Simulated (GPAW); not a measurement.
**Calculation of the molecule and its ions of GaHBr**

- system: GaHBr, multiplicity 2, SMILES [GaH][Br]
- method: PBE/real-space grid, UKS, scalar-relativistic datasets (GPAW 26.7.0)

The geometry comes from this level: GFN2-xTB.

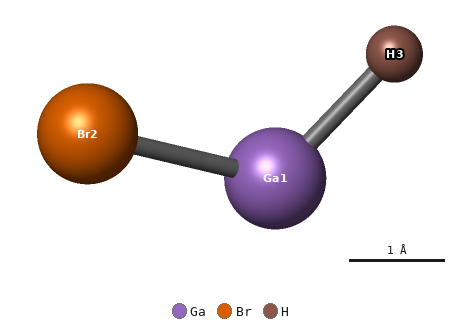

*The structure as given in the input (ball-and-stick view, seen at a tilt; atoms are numbered from 1 in the order of the input). Sticks mark near contacts.*

Bond lengths as drawn: Br–Ga 2.38 Å and Ga–H 1.83 Å.

### Results in brief

```tsv
quantity	value
outcome	converged
ionisation energy	8.69 eV
hardware	1 thread of Intel Xeon (Granite Rapids), 12 GiB of memory available, shared host
wall time	44 s
peak memory	0.92 GiB
```

### The input (ipea.py)
```python
import numpy as np
from ase import Atoms
from ase.units import Bohr
from gpaw import GPAW

# Atomic positions
positions_bohr = np.array(
              [[ -0.933090,   1.130812,  -0.425132],
               [  2.991002,   0.880329,   1.745653],
               [ -2.057893,  -2.011160,  -1.320522]])
atoms = Atoms('GaBrH', positions=positions_bohr * Bohr)
atoms.center(vacuum=4.5)

energies = {}
for name, charge, unpaired in [('neutral', 0, 1), ('oxidised', 1, 0)]:
    atoms.set_initial_magnetic_moments([unpaired / len(atoms)] * len(atoms))
    calc = GPAW(mode='fd',
                h=0.18,
                xc='PBE',
                charge=charge,
                occupations={'name': 'fermi-dirac', 'width': 0.01, 'fixmagmom': unpaired > 0},
                maxiter=100,
                symmetry='off',
                txt=f'{name}.txt')
    atoms.calc = calc
    energies[name] = atoms.get_potential_energy()
    print(f'{name:10} {energies[name]:12.5f} eV')

ip = energies['oxidised'] - energies['neutral']
print(f'Vertical IP: {ip:.3f} eV')
```

Command:
```bash
python ipea.py
```

### What the program printed
```
neutral        -6.94209 eV
oxidised        1.74393 eV
Vertical IP: 8.686 eV
```
